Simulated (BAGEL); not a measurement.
# CH6BNP (SMILES [CH2]NBP) at UHF/3-21G (density fitting with qzvpp-jkfit)

Aim: the vertical doublet–quartet gap of CH6BNP at UHF/3-21G (density fitting with qzvpp-jkfit), from 2 runs. 

Program for the calculation: BAGEL 1.2.2.

1 further run of the same task is left out (set aside as unsound or not needed).

## (1) The molecule

CH6BNP has 10 atoms, charge 0, and is taken as a doublet. As SMILES, `[CH2]NBP`. Geometry: relaxed at GFN2-xTB. This is one conformer, not always the lowest.

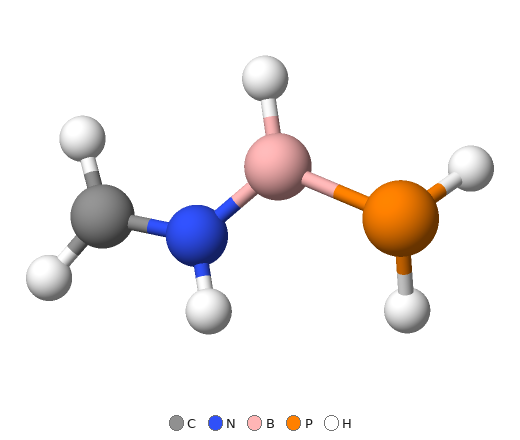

The structure, seen from a chosen angle (carbon grey, nitrogen blue, boron pink, phosphorus orange, hydrogen white).

## (2) A single-point energy at UHF/3-21G (density fitting with qzvpp-jkfit)

input.json

```json
{ "bagel" : [

{
  "title" : "molecule",
  "basis" : "3-21g",
  "df_basis" : "qzvpp-jkfit",
  "angstrom" : true,
  "geometry" : [
    { "atom" : "C", "xyz" : [   -1.308870,   -0.249170,   -1.409320 ] },
    { "atom" : "N", "xyz" : [   -0.186890,   -0.070550,   -0.681880 ] },
    { "atom" : "B", "xyz" : [    0.025530,   -0.319500,    0.687120 ] },
    { "atom" : "P", "xyz" : [    1.759810,   -0.018060,    1.400660 ] },
    { "atom" : "H", "xyz" : [   -1.328130,    0.012630,   -2.448660 ] },
    { "atom" : "H", "xyz" : [   -2.178830,   -0.647260,   -0.927770 ] },
    { "atom" : "H", "xyz" : [    0.586700,    0.300370,   -1.223740 ] },
    { "atom" : "H", "xyz" : [   -0.827460,   -0.802860,    1.325720 ] },
    { "atom" : "H", "xyz" : [    1.394480,    0.642100,    2.559000 ] },
    { "atom" : "H", "xyz" : [    2.063640,    1.152290,    0.718870 ] }
  ]
},
{
  "title" : "uhf",
  "nopen" : 1
},
{
  "title" : "print",
  "file" : "orbitals.molden",
  "orbitals" : true
}

]}
```

Started as:

```bash
$ BAGEL_NUM_THREADS=1 BAGEL input.json > input.out
```

Standard output:

```text
* using 1 threads per process

  ===============================================================
  ===============================================================

  *** Geometry ***

  { "atom" : "C", "xyz" : [     -2.473406,     -0.470863,     -2.663229 ] },
  { "atom" : "N", "xyz" : [     -0.353171,     -0.133320,     -1.288566 ] },
  { "atom" : "B", "xyz" : [      0.048245,     -0.603767,      1.298469 ] },
  { "atom" : "P", "xyz" : [      3.325559,     -0.034128,      2.646864 ] },
  { "atom" : "H", "xyz" : [     -2.509802,      0.023867,     -4.627297 ] },
  { "atom" : "H", "xyz" : [     -4.117392,     -1.223144,     -1.753231 ] },
  { "atom" : "H", "xyz" : [      1.108702,      0.567617,     -2.312533 ] },
  { "atom" : "H", "xyz" : [     -1.563673,     -1.517186,      2.505248 ] },
  { "atom" : "H", "xyz" : [      2.635185,      1.213393,      4.835809 ] },
  { "atom" : "H", "xyz" : [      3.899714,      2.177513,      1.358467 ] },

  Number of auxiliary basis functions:      463

  Since a DF basis is specified, we compute 2- and 3-index integrals:
    o Being stored without compression. Storage requirement is 0.010 GB

  Number of basis functions:       52
  Number of electrons      :       39

    * METHOD: MOLECULE                             0.16

  *** Open-shell HF ***

  === Nuclear Repulsion ===
   139.3855833002

      * DIIS with orbital gradients will be used.

  === UHF iteration (3-21g) ===
      0       -458.71467503          0.03376631           0.06
      1       -458.78591149          0.01282942           0.06
      2       -458.79534857          0.00772142           0.06
      3       -458.79828186          0.00127356           0.06
      4       -458.79904495          0.00047668           0.06
      5       -458.79919497          0.00021370           0.06
      6       -458.79923922          0.00004042           0.06
      7       -458.79924237          0.00001694           0.06
      8       -458.79924376          0.00000960           0.06
      9       -458.79924420          0.00000645           0.06
     10       -458.79924450          0.00000279           0.06
     11       -458.79924453          0.00000082           0.06
     12       -458.79924453          0.00000041           0.06
     13       -458.79924454          0.00000024           0.06
     14       -458.79924454          0.00000015           0.06
     15       -458.79924454          0.00000007           0.06
     16       -458.79924454          0.00000004           0.06
     17       -458.79924454          0.00000002           0.06
     18       -458.79924454          0.00000001           0.06
    * SCF iteration converged.

    * S^2 (UHF) is 0.7678

    * Permanent dipole moment:
           (    0.503253,    -0.465185,     0.761385) a.u.

    * METHOD: UHF                                  1.25

    * METHOD: PRINT                                0.01

  ===============================================================
```

It took 1.6 s on 1 thread of Arm Neoverse V1, shared host.

## (3) The quartet

input.json

```json
{ "bagel" : [

{
  "title" : "molecule",
  "basis" : "3-21g",
  "df_basis" : "qzvpp-jkfit",
  "angstrom" : "true",
  "geometry" : [
    { "atom" : "C", "xyz" : [      -1.308870,      -0.249170,      -1.409320 ] },
    { "atom" : "N", "xyz" : [      -0.186890,      -0.070550,      -0.681880 ] },
    { "atom" : "B", "xyz" : [       0.025530,      -0.319500,       0.687120 ] },
    { "atom" : "P", "xyz" : [       1.759810,      -0.018060,       1.400660 ] },
    { "atom" : "H", "xyz" : [      -1.328130,       0.012630,      -2.448660 ] },
    { "atom" : "H", "xyz" : [      -2.178830,      -0.647260,      -0.927770 ] },
    { "atom" : "H", "xyz" : [       0.586700,       0.300370,      -1.223740 ] },
    { "atom" : "H", "xyz" : [      -0.827460,      -0.802860,       1.325720 ] },
    { "atom" : "H", "xyz" : [       1.394480,       0.642100,       2.559000 ] },
    { "atom" : "H", "xyz" : [       2.063640,       1.152290,       0.718870 ] }
  ]
},

{
  "title" : "uhf",
  "nopen" : 3
},

{
  "title" : "print",
  "file" : "orbitals.molden",
  "orbitals" : "true"
}

]}
```

Started as:

```bash
$ BAGEL_NUM_THREADS=1 BAGEL input.json > input.out
```

Standard output:

```text
* using 1 threads per process

  ===============================================================
  ===============================================================

  *** Geometry ***

  { "atom" : "C", "xyz" : [     -2.473406,     -0.470863,     -2.663229 ] },
  { "atom" : "N", "xyz" : [     -0.353171,     -0.133320,     -1.288566 ] },
  { "atom" : "B", "xyz" : [      0.048245,     -0.603767,      1.298469 ] },
  { "atom" : "P", "xyz" : [      3.325559,     -0.034128,      2.646864 ] },
  { "atom" : "H", "xyz" : [     -2.509802,      0.023867,     -4.627297 ] },
  { "atom" : "H", "xyz" : [     -4.117392,     -1.223144,     -1.753231 ] },
  { "atom" : "H", "xyz" : [      1.108702,      0.567617,     -2.312533 ] },
  { "atom" : "H", "xyz" : [     -1.563673,     -1.517186,      2.505248 ] },
  { "atom" : "H", "xyz" : [      2.635185,      1.213393,      4.835809 ] },
  { "atom" : "H", "xyz" : [      3.899714,      2.177513,      1.358467 ] },

  Number of auxiliary basis functions:      463

  Since a DF basis is specified, we compute 2- and 3-index integrals:
    o Being stored without compression. Storage requirement is 0.010 GB

  Number of basis functions:       52
  Number of electrons      :       39

    * METHOD: MOLECULE                             0.16

  *** Open-shell HF ***

  === Nuclear Repulsion ===
   139.3855833002

      * DIIS with orbital gradients will be used.

  === UHF iteration (3-21g) ===
      0       -458.46523485          0.04039746           0.06
      1       -458.56123020          0.01740428           0.06
      2       -458.57828527          0.01040915           0.06
      3       -458.58395212          0.00170188           0.06
      4       -458.58523386          0.00069708           0.06
      5       -458.58555188          0.00038532           0.06
      6       -458.58576293          0.00015391           0.06
      7       -458.58580654          0.00010755           0.06
      8       -458.58583545          0.00005850           0.06
      9       -458.58584403          0.00003996           0.06
     10       -458.58584714          0.00001697           0.06
     11       -458.58584753          0.00000867           0.06
     12       -458.58584760          0.00000522           0.06
     13       -458.58584764          0.00000287           0.06
     14       -458.58584766          0.00000160           0.06
     15       -458.58584766          0.00000114           0.06
     16       -458.58584766          0.00000076           0.06
     17       -458.58584766          0.00000039           0.06
     18       -458.58584766          0.00000024           0.06
     19       -458.58584766          0.00000015           0.06
     20       -458.58584766          0.00000008           0.06
     21       -458.58584766          0.00000004           0.06
     22       -458.58584766          0.00000003           0.06
     23       -458.58584766          0.00000002           0.06
     24       -458.58584766          0.00000001           0.06
     25       -458.58584766          0.00000001           0.06
    * SCF iteration converged.

    * S^2 (UHF) is 3.7700

    * Permanent dipole moment:
           (   -1.696410,    -0.370428,    -0.405625) a.u.

    * METHOD: UHF                                  1.65

    * METHOD: PRINT                                0.01

  ===============================================================
```

Wall time 1.9 s (1 thread of Arm Neoverse V1, shared host).

## (4) Results

At UHF/3-21G (density fitting with qzvpp-jkfit):

```
                                        quantity          value
                           doublet: total energy  -458.79924 Eh
                          doublet: dipole moment         2.60 D
                                   doublet: ⟨S²⟩          0.768
                           quartet: total energy  -458.58585 Eh
                          quartet: dipole moment         4.53 D
                                   quartet: ⟨S²⟩          3.770
vertical energy of the quartet above the doublet       5.807 eV
```

At this shape the quartet lies 5.81 eV (134 kcal/mol) above the doublet.
